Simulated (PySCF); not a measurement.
# r2SCAN/def2-TZVPP (core potential) run of RbCl (SMILES [Cl][Rb])

What is the vertical ionisation energy of RbCl at r2SCAN/def2-TZVPP (core potential)? The job is set up through a Python script.

The results are computed with PySCF 2.14.0.

7 further runs of the same task are left out: 2 that didn't finish, 5 set aside as unsound or not needed. Runs told in other sessions of the task aren't counted.

## Step 1: The molecule

RbCl has 2 atoms, charge 0, and is taken as a singlet. SMILES: `[Cl][Rb]`. Geometry: a GFN2-xTB relaxation, a rough one for these elements and not checked as a minimum.

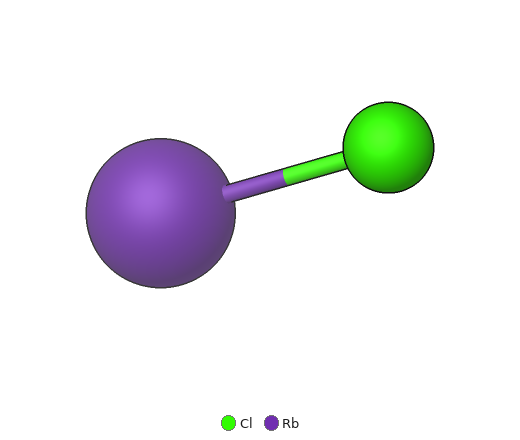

Viewed from a chosen angle; chlorine green, rubidium purple.

## Step 2: The energy at r2SCAN/def2-TZVPP (core potential)

Contents of job.py:

```python
from pyscf import gto, dft

mol = gto.Mole()
mol.atom = '''
Cl     0.000000     0.000000     0.000000
Rb     0.000000     0.000000     5.130266
'''
mol.charge = 0
mol.ecp = {'Rb': 'def2-svp'}
mol.basis = 'def2-tzvpp'
mol.unit = 'bohr'
mol.verbose = 3
mol.max_memory = 1860
mol.build()

ks = dft.RKS(mol)
ks.xc = 'r2scan'
ks.grids.level = 5
ks.conv_tol = 1e-10
ks.kernel()
if not ks.converged:
    ks = ks.newton().run(ks.mo_coeff, ks.mo_occ)

e_tot = ks.e_tot
print(f'total energy: {e_tot:.8f} hartree')
```

Launch:

```
$ OMP_NUM_THREADS=1 python job.py
```

Output:

```text
converged SCF energy = -484.368131815097
total energy: -484.36813182 hartree
```

It took 11 s on 1 thread of Arm Neoverse V1, shared host; peak memory 0.42 GiB.

## Step 3: The doublet cation, same level

Contents of run.py:

```python
from pyscf import gto, dft

mol = gto.M(
    atom='''
Cl     0.000000     0.000000     0.000000
Rb     0.000000     0.000000     5.130266
''',
    charge=1,
    verbose=3,
    ecp={'Rb': 'def2-svp'},
    basis='def2-tzvpp',
    spin=1,
    unit='bohr',
    max_memory=1860,
)

mf = dft.UKS(mol, xc='r2scan')
mf.grids.level = 5
mf.conv_tol = 1e-10
mf.kernel()
if not mf.converged:
    mf = mf.newton().run(mf.mo_coeff, mf.mo_occ)

etot = mf.e_tot
print('E(%s) = %.9f' % ('R2SCAN', etot))
```

Launch:

```
$ OMP_NUM_THREADS=1 python run.py
```

Output:

```text
WARN: HOMO -0.452153042698478 >= LUMO -0.452153042698477

converged SCF energy = -484.048476748265  <S^2> = 0.75575824  2S+1 = 2.00575
E(R2SCAN) = -484.048476748
```

Run time: 20 s. Hardware: 1 thread of Arm Neoverse V1, shared host; peak memory 0.43 GiB.

## Step 4: What came out

At r2SCAN/def2-TZVPP (core potential):

| quantity | value |
| --- | --- |
| singlet RbCl: total energy | -484.36813 Eh |
| singlet RbCl: dipole moment | 10.24 D |
| singlet RbCl: HOMO energy | -4.97 eV |
| singlet RbCl: LUMO energy | -1.08 eV |
| singlet RbCl: HOMO–LUMO gap | 3.90 eV |
| doublet cation: total energy | -484.04848 Eh |
| doublet cation: HOMO energy (highest over α and β) | -13.54 eV |
| doublet cation: LUMO energy (lowest over α and β) | -12.30 eV |
| doublet cation: ⟨S²⟩ | 0.756 |
| vertical ionisation energy (to the doublet cation) | 8.698 eV |

In words: Removing an electron at fixed nuclei costs 8.70 eV (201 kcal/mol). −ε(HOMO) before ionisation, 4.97 eV, is 3.73 eV below this ionisation energy.
